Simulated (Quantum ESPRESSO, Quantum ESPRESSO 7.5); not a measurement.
**1T-ZrS2, 3 layers, AA stacking against a metal electrode: a series in the charge of the slab**

Aim: how the results for 1T-ZrS2, 3 layers, AA stacking against a metal electrode change with the charge of the slab.

Calculated with Quantum ESPRESSO 7.5; plane-wave DFT, PBE, GBRV ultrasoft pseudopotentials (geometry by pw.x at PBE-D3(BJ), GBRV ultrasoft).

## Step 1: Set-up

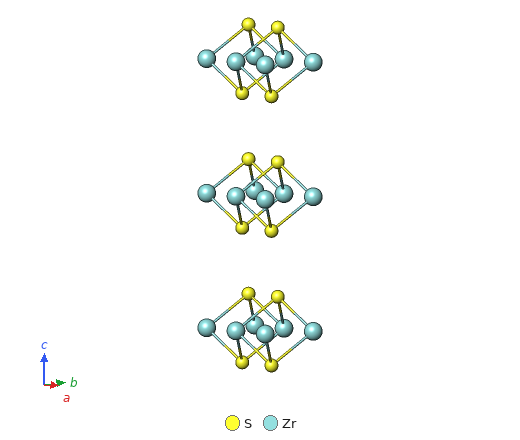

The cell as given, from the side, with the c axis up (sulfur yellow, zirconium light teal). 2×1×1 cells are drawn. Some periodic images of atoms are drawn too.

The cell holds 9 atoms: 6 S and 3 Zr. Cell: a = 3.680 Å, b = 3.680 Å, c = 31.852 Å, α = 90.0°, β = 90.0°, γ = 120.0°. It derives from ZrS2. Vacuum lies along c.

Set-up: The slab is relaxed neutral under PBE-D3(BJ), then held. ESM with bc3: vacuum below and a metal electrode about 6 Å above the top atoms. Fermi-Dirac smearing of 0.004 Ry and a dense mesh. Charges are set per cell from the starting area.

Members 2, 3, 4.5, 6, 7 and 8 took the same steps and show in the table alone.

## Step 2: Variable-cell relaxation of the reference

What the set-up leaves free in this member is relaxed.

File ref.relax.in:

```
&control
  prefix = 'ref.relax'
  outdir = './out'
  pseudo_dir = './pseudo'
  nstep = 80
  forc_conv_thr = 0.0004
  calculation = 'vc-relax'
  etot_conv_thr = 1e-06
/
&system
  ibrav = 0
  nat = 9
  ntyp = 2
  ecutwfc = 50
  ecutrho = 250
  vdw_corr = 'grimme-d3'
  dftd3_version = 4
  occupations = 'smearing'
  smearing = 'fd'
  degauss = 0.004
/
&electrons
  conv_thr = 1e-09
  mixing_beta = 0.4
  electron_maxstep = 120
  mixing_mode = 'plain'
/
&ions
/
&cell
  cell_dofree = '2Dxy'
  press_conv_thr = 0.3
/
ATOMIC_SPECIES
  S   32.0600  s_pbe_v1.4.uspp.F.UPF
  Zr  91.2240  zr_pbe_v1.uspp.F.UPF
CELL_PARAMETERS angstrom
  3.68000000000000 0.00000000000000 0.00000000000000
  -1.84000000000000 3.18697348592673 0.00000000000000
  0.00000000000000 0.00000000000000 31.85241239049588
ATOMIC_POSITIONS crystal
  S   0.666666666700 0.333333333300 0.251158370736
  Zr  0.000000000000 0.000000000000 0.300617797726
  S   0.333333333300 0.666666666700 0.350077224716
  S   0.666666666700 0.333333333300 0.450540573010
  Zr  0.000000000000 0.000000000000 0.500000000000
  S   0.333333333300 0.666666666700 0.549459426990
  S   0.666666666700 0.333333333300 0.649922775284
  Zr  0.000000000000 0.000000000000 0.699382202274
  S   0.333333333300 0.666666666700 0.748841629264
K_POINTS automatic
  12 12 1 0 0 0
```

The run is started by

```bash
OMP_NUM_THREADS=1 mpirun -n 4 pw.x -nk 4 -in ref.relax.in > ref.relax.out
```

Output:

```text
Program PWSCF v.7.5 starts
[citation notice left out]

     Parallel version (MPI & OpenMP), running on       4 processor cores
     Number of MPI processes:                 4
     Threads/MPI process:                     1

     MPI processes distributed on     1 nodes
[...]
Current dimensions of program PWSCF are:
     Max number of different atomic species (ntypx) = 10
     Max number of k-points (npk) =  40000
     Max angular momentum in pseudopotentials (lmaxx) =  4
     Message from routine setup:
     using ibrav=0 with symmetry is DISCOURAGED, use correct ibrav instead

     K-points division:     npool     =       4
     Subspace diagonalization in iterative solution of the eigenvalue problem:
     a serial algorithm will be used

     G-vector sticks info
     --------------------
     sticks:   dense  smooth     PW     G-vecs:    dense   smooth      PW
     Sum         847     673    199               168573   120595   19401

     Using Slab Decomposition

     bravais-lattice index     =            0
     lattice parameter (alat)  =       6.9542  a.u.
     unit-cell volume          =    2520.9556 (a.u.)^3
     number of atoms/cell      =            9
     number of atomic types    =            2
     number of electrons       =        72.00
     number of Kohn-Sham states=           43
     kinetic-energy cutoff     =      50.0000  Ry
     charge density cutoff     =     250.0000  Ry
     scf convergence threshold =      1.0E-09
     mixing beta               =       0.4000
     number of iterations used =            8  plain     mixing
     energy convergence thresh.=      1.0E-06
     force convergence thresh. =      4.0E-04
     press convergence thresh. =      3.0E-01
     Exchange-correlation= SLA  PW   PBE  PBE
                           (   1   4   3   4   0   0   0)
     nstep                     =           80

     celldm(1)=   6.954192  celldm(2)=   0.000000  celldm(3)=   0.000000
     celldm(4)=   0.000000  celldm(5)=   0.000000  celldm(6)=   0.000000

     crystal axes: (cart. coord. in units of alat)
               a(1) = (   1.000000   0.000000   0.000000 )
               a(2) = (  -0.500000   0.866025   0.000000 )
               a(3) = (   0.000000   0.000000   8.655547 )

     reciprocal axes: (cart. coord. in units 2 pi/alat)
               b(1) = (  1.000000  0.577350 -0.000000 )
               b(2) = (  0.000000  1.154701  0.000000 )
               b(3) = (  0.000000 -0.000000  0.115533 )

     PseudoPot. # 1 for S  read from file:
     ./pseudo/s_pbe_v1.4.uspp.F.UPF
     Pseudo is Ultrasoft + core correction, Zval =  6.0
     Generated by new atomic code, or converted to UPF format
     Using radial grid of  907 points,  6 beta functions with:
                l(1) =   0
                l(2) =   0
                l(3) =   1
                l(4) =   1
                l(5) =   2
                l(6) =   2
     Q(r) pseudized with  8 coefficients,  rinner =    1.300   1.300   1.300
                                                       1.300   1.300

     PseudoPot. # 2 for Zr read from file:
     ./pseudo/zr_pbe_v1.uspp.F.UPF
     Pseudo is Ultrasoft + core correction, Zval = 12.0
     Generated by new atomic code, or converted to UPF format
     Using radial grid of  887 points,  6 beta functions with:
                l(1) =   0
                l(2) =   0
                l(3) =   1
                l(4) =   1
                l(5) =   2
                l(6) =   2
     Q(r) pseudized with  6 coefficients,  rinner =    1.200   1.200   1.200
                                                       1.200   1.200

     atomic species   valence    mass     pseudopotential
     S                 6.00    32.06000     S ( 1.00)
     Zr               12.00    91.22400     Zr( 1.00)

     12 Sym. Ops., with inversion, found

   Cartesian axes

     site n.     atom                  positions (alat units)
         1        S      tau(   1) = (   0.5000000   0.2886751   2.1739130  )
         2        Zr     tau(   2) = (   0.0000000   0.0000000   2.6020114  )
         3        S      tau(   3) = (  -0.0000000   0.5773503   3.0301098  )
         4        S      tau(   4) = (   0.5000000   0.2886751   3.8996750  )
         5        Zr     tau(   5) = (   0.0000000   0.0000000   4.3277734  )
         6        S      tau(   6) = (  -0.0000000   0.5773503   4.7558718  )
         7        S      tau(   7) = (   0.5000000   0.2886751   5.6254370  )
         8        Zr     tau(   8) = (   0.0000000   0.0000000   6.0535354  )
         9        S      tau(   9) = (  -0.0000000   0.5773503   6.4816338  )

     --------------------------------------------
     DFT-D3 Dispersion Correction (3-body terms):
     --------------------------------------------
       Reference C6 values for interpolation:

         atom   Coordination number   C6
         S          0.000           268.01
         S          0.995           261.99
         S          1.990           251.62
         Zr         0.000          3645.44
         Zr         1.935          1137.36
         Zr         3.911           917.38

       Values used:

         atom   Coordination number  R0_AB[au]  C6      C8
         S          3.068            3.128    251.62  12327.26
         Zr         9.081            3.836    917.38 152111.45
         S          3.106            3.128    251.62  12327.26
         S          3.107            3.128    251.62  12327.26
         Zr         9.094            3.836    917.38 152111.45
         S          3.107            3.128    251.62  12327.26
         S          3.106            3.128    251.62  12327.26
         Zr         9.081            3.836    917.38 152111.45
         S          3.068            3.128    251.62  12327.26

         Molecular C6 ( Ry / a.u.^6 ) =     34456.87

     number of k points=    19  Fermi-Dirac smearing, width (Ry)=  0.0040
                       cart. coord. in units 2pi/alat
        k(    1) = (   0.0000000   0.0000000   0.0000000), wk =   0.0138889
        k(    2) = (   0.0000000   0.0962250   0.0000000), wk =   0.0833333
        k(    3) = (   0.0000000   0.1924501   0.0000000), wk =   0.0833333
        k(    4) = (   0.0000000   0.2886751   0.0000000), wk =   0.0833333
        k(    5) = (   0.0000000   0.3849002   0.0000000), wk =   0.0833333
        k(    6) = (   0.0000000   0.4811252   0.0000000), wk =   0.0833333
        k(    7) = (   0.0000000  -0.5773503   0.0000000), wk =   0.0416667
        k(    8) = (   0.0833333   0.1443376   0.0000000), wk =   0.0833333
[...]
smearing contrib. (-TS)   =      -0.00000314 Ry
     internal energy E=F+TS    =    -443.26330151 Ry

     The total energy is F=E-TS. E is the sum of the following terms:
     one-electron contribution =   -3021.01705384 Ry
     hartree contribution      =    1519.77589688 Ry
     xc contribution           =    -103.91415731 Ry
     ewald contribution        =    1162.08118573 Ry
     DFT-D3 Dispersion         =      -0.18917297 Ry

     convergence has been achieved in  14 iterations

     negative rho (up, down):  1.892E-01 0.000E+00

     Forces acting on atoms (cartesian axes, Ry/au):

     atom    1 type  1   force =     0.00000000    0.00000000    0.02226118
     atom    2 type  2   force =    -0.00000000    0.00000000    0.00154897
     atom    3 type  1   force =     0.00000000    0.00000000   -0.01932823
     atom    4 type  1   force =     0.00000000    0.00000000    0.02010783
     atom    5 type  2   force =     0.00000000    0.00000000    0.00000000
     atom    6 type  1   force =     0.00000000    0.00000000   -0.02010783
     atom    7 type  1   force =    -0.00000000   -0.00000000    0.01932823
     atom    8 type  2   force =     0.00000000   -0.00000000   -0.00154897
     atom    9 type  1   force =    -0.00000000   -0.00000000   -0.02226118

     Total force =     0.050515     Total SCF correction =     0.000018

     Computing stress (Cartesian axis) and pressure

     negative rho (up, down):  1.892E-01 0.000E+00
          total   stress  (Ry/bohr**3)                   (kbar)     P=      -15.85
  -0.00006753   0.00000000  -0.00000000           -9.93        0.00       -0.00
  -0.00000000  -0.00006753  -0.00000000           -0.00       -9.93       -0.00
   0.00000000   0.00000000  -0.00018811            0.00        0.00      -27.67

     Energy error            =      1.5E-02 Ry
     Gradient error          =      2.2E-02 Ry/Bohr
     Cell gradient error     =      9.9E+00 kbar

     number of scf cycles    =   3
     number of bfgs steps    =   2

     enthalpy           old  =    -443.2486558717 Ry
     enthalpy           new  =    -443.2633046559 Ry

     CASE: enthalpy          _new < enthalpy          _old

     new trust radius        =       0.0703537413 bohr
     new conv_thr            =       0.0000000006 Ry

     new unit-cell volume =   2427.82586 a.u.^3 (   359.76667 Ang^3 )
     density =      2.15102 g/cm^3

CELL_PARAMETERS (angstrom)
   3.611386626  -0.000000000   0.000000000
  -1.805693313   3.127552561   0.000000000
   0.000000000   0.000000000  31.852412390

ATOMIC_POSITIONS (crystal)
S                0.6666666667        0.3333333333        0.2542687191
Zr              -0.0000000000       -0.0000000000        0.3007543466
S                0.3333333333        0.6666666667        0.3472071291
S                0.6666666667        0.3333333333        0.4534486961
Zr               0.0000000000        0.0000000000        0.5000000000
S                0.3333333333        0.6666666667        0.5465513039
S                0.6666666667        0.3333333333        0.6527928709
Zr               0.0000000000        0.0000000000        0.6992456534
S                0.3333333333        0.6666666667        0.7457312809

[...]
NEW-OLD atomic charge density approx. for the potential
     New effective cutoffs (rho, wfc):  259.51   51.91

     Check: negative core charge=   -0.000001

     negative rho (up, down):  1.900E-01 0.000E+00

     total cpu time spent up to now is      370.7 secs

     per-process dynamical memory:   203.2 Mb

[...]
!    total energy              =    -443.26807360 Ry
[...]
Total force =     0.004547     Total SCF correction =     0.000010
[...]
number of bfgs steps    =   3
[...]
new trust radius        =       0.0119445203 bohr
[...]
!    total energy              =    -443.26828399 Ry
[...]
Total force =     0.006740     Total SCF correction =     0.000017
[...]
number of bfgs steps    =   4
[...]
new trust radius        =       0.0131389723 bohr
[...]
!    total energy              =    -443.27438412 Ry
[...]
Total force =     0.028886     Total SCF correction =     0.000024
[...]
number of bfgs steps    =  20
[...]
new trust radius        =       0.0651183991 bohr
[...]
Self-consistent Calculation

     iteration #  1     ecut=    50.00 Ry     beta= 0.40
     Davidson diagonalization with overlap
     ethr =  1.00E-06,  avg # of iterations =  8.8

     negative rho (up, down):  1.926E-01 0.000E+00

     total cpu time spent up to now is     2291.5 secs

     total energy              =    -443.27506533 Ry
     estimated scf accuracy    <       0.00065409 Ry

[...]
iteration # 12     ecut=    50.00 Ry     beta= 0.40
[...]
negative rho (up, down):  1.926E-01 0.000E+00

[...]
End of self-consistent calculation

          k = 0.0000 0.0000 0.0000 ( 15033 PWs)   bands (ev):

   -47.7572 -47.7572 -47.7451 -25.8366 -25.8365 -25.8315 -25.6736 -25.6736
   -25.6736 -25.6736 -25.6661 -25.6661 -11.6141 -11.4664 -11.3498 -10.4406
   -10.2367 -10.0815  -3.2526  -2.8236  -2.3298  -1.7000  -1.7000  -1.6310
    -1.6310  -1.6251  -1.6251  -0.4130   0.2954   0.9393   0.9393   1.0104
     1.0308   1.0308   1.0794   1.0794   2.7163   2.7163   2.7457   2.7457
     2.7563   2.7563   3.6197

          k =-0.0000 0.0972 0.0000 ( 15051 PWs)   bands (ev):

   -47.7558 -47.7558 -47.7437 -25.8324 -25.8323 -25.8273 -25.6931 -25.6931
   -25.6858 -25.6778 -25.6778 -25.6703 -11.5395 -11.3937 -11.2770 -10.4442
   -10.2478 -10.1013  -3.1617  -2.7599  -2.2760  -1.8663  -1.7561  -1.7293
    -1.6579  -1.5871  -1.5786  -0.1364   0.3489   0.5070   0.5682   0.6415
     0.7235   0.8245   0.8832   1.0707   2.7828   2.8184   2.8380   2.9686
     2.9992   3.0120   3.6980

          k =-0.0000 0.1943 0.0000 ( 15025 PWs)   bands (ev):

   -47.7519 -47.7519 -47.7399 -25.8209 -25.8209 -25.8157 -25.7458 -25.7458
   -25.7391 -25.6891 -25.6891 -25.6817 -11.3315 -11.1923 -11.0758 -10.4516
   -10.2761 -10.1535  -2.9194  -2.6401  -2.2019  -2.1435  -1.8756  -1.8085
    -1.5562  -1.4797  -1.4628  -0.4899  -0.3847  -0.3448   0.3273   0.3415
     0.4538   0.5222   0.6839   1.0430   2.7342   2.7616   2.7803   3.4779
     3.4939   3.4958   3.9283

          k =-0.0000 0.2915 0.0000 ( 15028 PWs)   bands (ev):

   -47.7467 -47.7467 -47.7346 -25.8195 -25.8195 -25.8139 -25.8024 -25.8024
   -25.7968 -25.7044 -25.7044 -25.6972 -11.0415 -10.9179 -10.8037 -10.4456
   -10.3014 -10.2115  -2.7501  -2.5806  -2.2280  -2.1379  -1.9271  -1.7934
    -1.4643  -1.3942  -1.3786  -1.3474  -1.1986  -0.9966   0.0507   0.1731
     0.2479   0.3693   0.5873   0.8455   2.5441   2.5669   2.6061   3.9099
     3.9443   3.9658   4.2108

          k =-0.0000 0.3886 0.0000 ( 15050 PWs)   bands (ev):

   -47.7415 -47.7415 -47.7293 -25.8877 -25.8877 -25.8826 -25.7882 -25.7882
   -25.7826 -25.7198 -25.7198 -25.7127 -10.7860 -10.6870 -10.5913 -10.3715
   -10.2587 -10.1965  -2.8911  -2.6942  -2.5464  -2.3002  -2.1136  -1.8081
    -1.6482  -1.4497  -1.3548  -1.3080  -1.2404  -0.9379  -0.0936  -0.0669
     0.0679   0.1509   0.2453   0.5838   2.3311   2.3863   2.4391   4.2157
     4.2563   4.2869   4.4786

          k =-0.0000 0.4858 0.0000 ( 15046 PWs)   bands (ev):

   -47.7376 -47.7376 -47.7255 -25.9380 -25.9380 -25.9335 -25.7766 -25.7766
   -25.7708 -25.7309 -25.7309 -25.7239 -10.6878 -10.6052 -10.5548 -10.2011
   -10.1076 -10.0628  -3.2404  -3.1122  -3.0598  -2.2670  -2.0022  -1.6776
    -1.4905  -1.3900  -1.3336  -1.3059  -1.0857  -0.9811  -0.4907  -0.0677
    -0.0497   0.0801   0.1744   0.3565   2.1891   2.2614   2.3179   4.4253
     4.4503   4.4643   4.7169

[...]
-10.0918 -10.0749  -3.0761  -2
[key lines of the parts left out:]
total energy              =    -443.27523177 Ry
the Fermi energy is     1.6300 ev
```

Elapsed: 47 min, on 4 MPI ranks of Arm Neoverse V1, shared host; peak memory 1.4 GiB; 3.1 h of CPU time.

The steps of the relaxation (22 of 26):

| step | energy less that of the first step (eV) | largest force (eV/Å) | volume (Å³) |
| --- | --- | --- | --- |
| 1 | 0.0000 | 1.3660 | 373.57 |
| 2 | -0.2719 | 1.0161 | 369.08 |
| 3 | -0.4712 | 0.5724 | 364.19 |
| 5 | -0.5390 | 0.0998 | 360.64 |
| 6 | -0.5420 | 0.1075 | 361.60 |
| 7 | -0.5461 | 0.0984 | 363.04 |
| 8 | -0.5497 | 0.0631 | 365.22 |
| 9 | -0.5504 | 0.0400 | 365.89 |
| 11 | -0.5513 | 0.0691 | 366.13 |
| 12 | -0.5521 | 0.0845 | 366.17 |
| 13 | -0.5536 | 0.1019 | 366.20 |
| 14 | -0.5558 | 0.1219 | 366.24 |
| 15 | -0.5592 | 0.1454 | 366.28 |
| 16 | -0.5642 | 0.1735 | 366.33 |
| 18 | -0.5821 | 0.2741 | 366.44 |
| 19 | -0.5965 | 0.3427 | 366.50 |
| 20 | -0.6126 | 0.4027 | 366.58 |
| 21 | -0.6220 | 0.3727 | 366.56 |
| 22 | -0.6335 | 0.2601 | 366.41 |
| 24 | -0.6452 | 0.0123 | 365.87 |
| 25 | -0.6452 | 0.0088 | 365.87 |
| 26 | -0.6451 | 0.0088 | 365.87 |

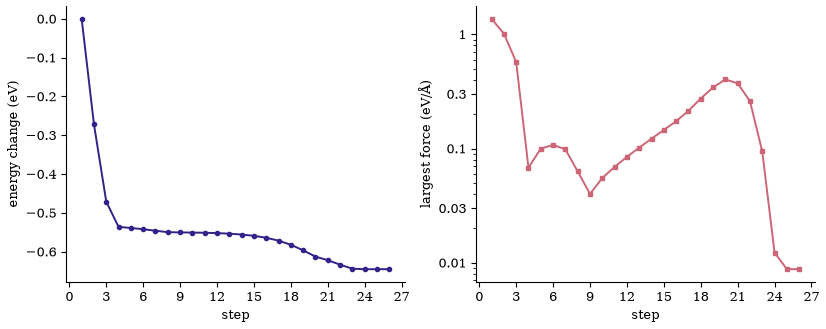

Energy and largest force along the relaxation.

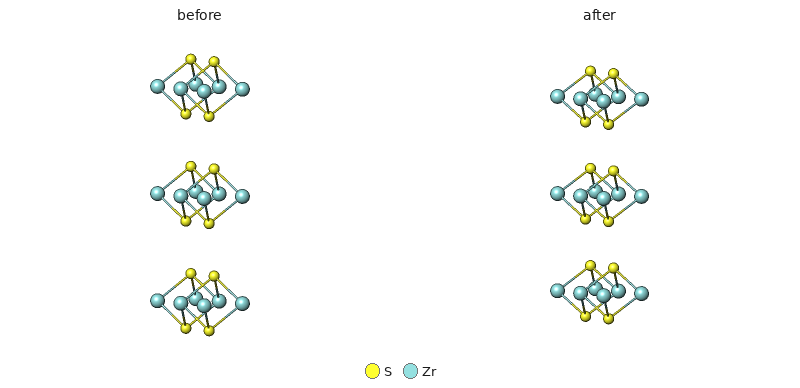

The structure before and after the relaxation, drawn at the same scale.

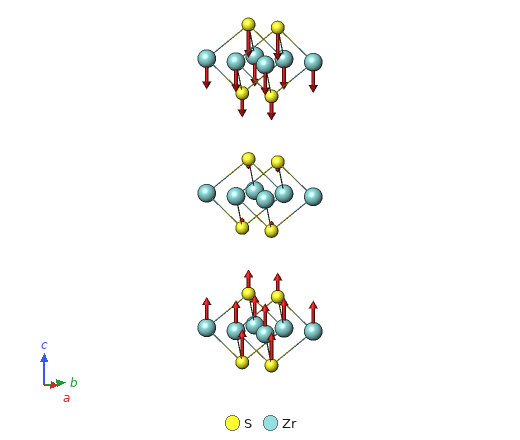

Displacements in the relaxation, exaggerated, measured against the changing cell; the longest in the cell stands for 0.71 Å. 2×1×1 cells are drawn. Some periodic images of atoms are drawn too.

| cell as run | before | after | change |
| --- | --- | --- | --- |
| a (Å) | 3.680 | 3.642 | -1.0 % |
| b (Å) | 3.680 | 3.642 | -1.0 % |

The atoms that moved most (Å, along periodic axes as changes of fractional coordinates times the final cell, across vacuum about the mean position):

| atom | dx | dy | dz | length |
| --- | --- | --- | --- | --- |
| S1 | 0.000 | 0.000 | 0.706 | 0.706 |
| S9 | 0.000 | 0.000 | -0.706 | 0.706 |
| Zr2 | 0.000 | 0.000 | 0.592 | 0.592 |
| Zr8 | 0.000 | 0.000 | -0.592 | 0.592 |
| S7 | 0.000 | 0.000 | -0.475 | 0.475 |
| S3 | 0.000 | 0.000 | 0.475 | 0.475 |
| S6 | 0.000 | 0.000 | -0.118 | 0.118 |
| S4 | 0.000 | 0.000 | 0.118 | 0.118 |

 The last row is no step: it is a fresh SCF in the final cell with a new plane-wave basis, +0 meV from the row before.

Numbers from this step:

- free energy: -6031.0784 eV
- Fermi energy: 1.616 eV

[end of part 1 of 3]

[Logs are printed without paths, hosts, clocks, repeated set-up lines and the standing remarks that a program may print on its own settings, such as how far it seeks lower states.]

[Hosts, paths, dates, database ids (printed as entryN), source tags and the programs' standing remarks are cut or masked in the printed files.]

[Maps of the electrostatic potential energy from the unnamed code leave out the sawtooth potential of an applied field or a dipole correction, so their vacuum need not be flat; planar profiles and work functions include it.]
